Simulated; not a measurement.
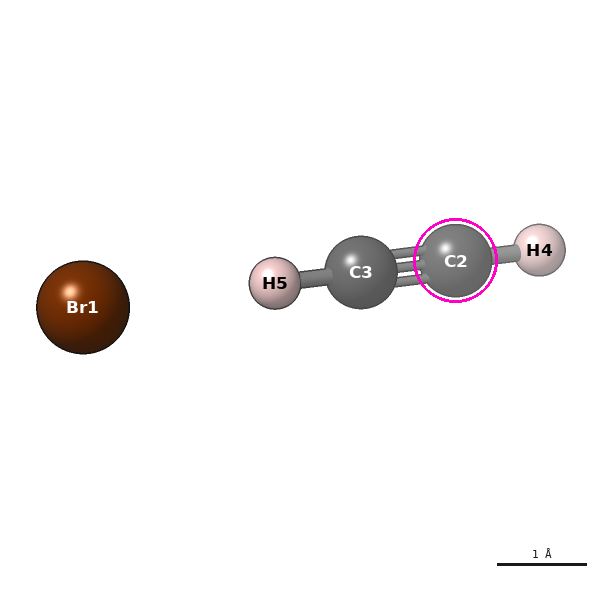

Orthographic view. Distant atoms are faded towards the background colour. State: charge −1, singlet. The geometry was computed by an optimisation with PBE0-D4/def2-TZVPD.

**Name the neighbours of the circled atom.**

The circled atom is C2; it is bonded to C3, H4.

**Which two atoms are farthest apart in space?**

Br1 and H4, 5.80 Å.

**Which atom is nearest the viewer?**

Br1, 1.5 Å in front of the mean position.

**Which atom is farthest from the viewer?**

H4, 1.1 Å behind the mean position.

Cost: the PBE0-D4/def2-TZVPD relaxation behind this (5 atoms in its input) needed 20 s of wall time on 2 threads (processor not recorded). The program was a development build.
